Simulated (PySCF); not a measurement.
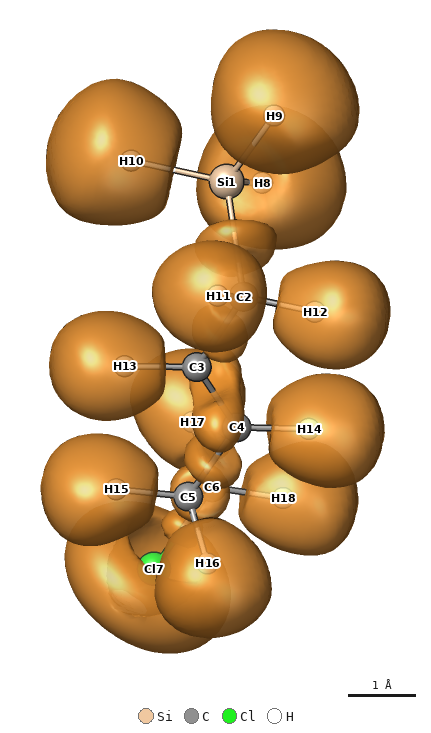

C$_{5}$H$_{11}$ClSi. Isosurface of the electron localisation function at 0.8 (orange), seen at an oblique angle. Only the valence region is drawn (cores and ρ < 0.01 e/Å³ removed).

Geometry: GFN2-xTB.

These are results of PBE0/pcSseg-1, SCF density, gas phase, non-relativistic in PySCF, not measurements.

```xyz
18

Si    2.8120   -0.9283    0.3081
C     1.9310    0.7211   -0.0919
C     0.5397    0.4842   -0.5560
C    -0.5512    0.7427    0.1485
C    -1.9473    0.4701   -0.3229
C    -2.6549   -0.4683    0.6454
Cl   -4.3156   -0.8152    0.0886
H     2.0674   -1.6212    1.3596
H     4.1723   -0.6285    0.7565
H     2.8556   -1.7591   -0.8961
H     2.4925    1.2422   -0.8694
H     1.9260    1.3584    0.7931
H     0.4467    0.0477   -1.5427
H    -0.4692    1.1803    1.1354
H    -1.9250    0.0227   -1.3179
H    -2.5088    1.4068   -0.3820
H    -2.1381   -1.4256    0.7152
H    -2.7419   -0.0237    1.6370
```

> Where are the electrons localised?

The surface consists of four regions between bonded C–C atoms (shared pairs), one region between bonded C–Cl atoms (shared pairs), one region between bonded C–Si atoms (shared pairs), eleven regions around hydrogen nuclei and one ring or bowl of non-bonding electrons around Cl.

Values along some short contacts:
C–C (1.32 Å): the ELF peaks at about 0.90 between the atoms; a multiple bond. C–Cl (1.79 Å): the ELF peaks at about 0.90 between the atoms; localised, covalent bonding.

Cost: the PBE0/pcSseg-1 NMR shielding run behind this (18 atoms in its input) took 29 s on one thread of Arm Neoverse V2, with a peak memory of 0.83 GiB. The host was shared with other jobs, which can slow a run.
